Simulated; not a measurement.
# Work function of Mg(0001) under Se

PBE in the unnamed code; the work function is that of the covered face.

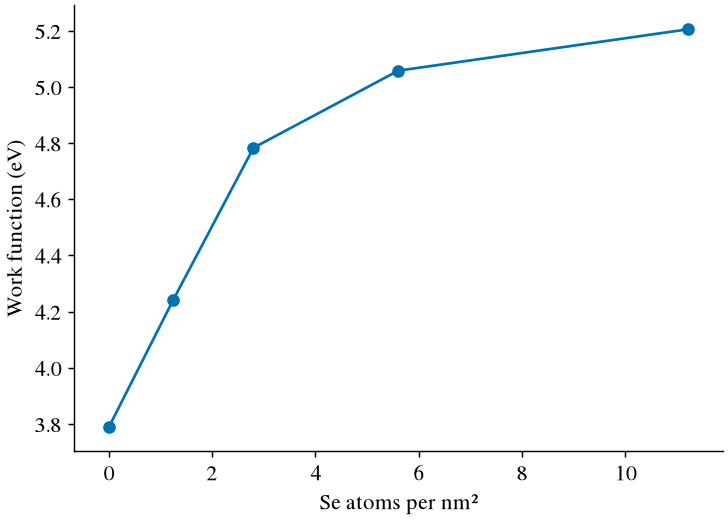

The clean face has 3.79 eV. With Se the work function rises to 5.21 eV at 11.2 per nm², the densest layer that was run. Se was placed in fcc hollows in every run. Whether layers this dense form on the real surface, or with other sites, isn't tested.

Unless a measurement is named, the values are calculated.

Measured cost of this study's runs, whether or not they are used above (unnamed code, PBE, cutoff 420 eV), all on 4 threads of Arm Neoverse V1, shared host:

| run | formula | atoms | k-mesh | wall time |
| --- | --- | --- | --- | --- |
| relaxation of atoms | Mg | 4 | 12×12×1 | 3.6 s |
| relaxation of atoms | Mg36Se | 37 | 4×4×1 | 3.6 min |
| relaxation of atoms and DOS | Mg16Se | 17 | 6×6×1 | 74 s |
| relaxation of atoms and DOS | Mg8Se | 18 | 6×6×1 | 3 min |
| relaxation of atoms | Mg4Se | 5 | 12×12×1 | 8.8 s |
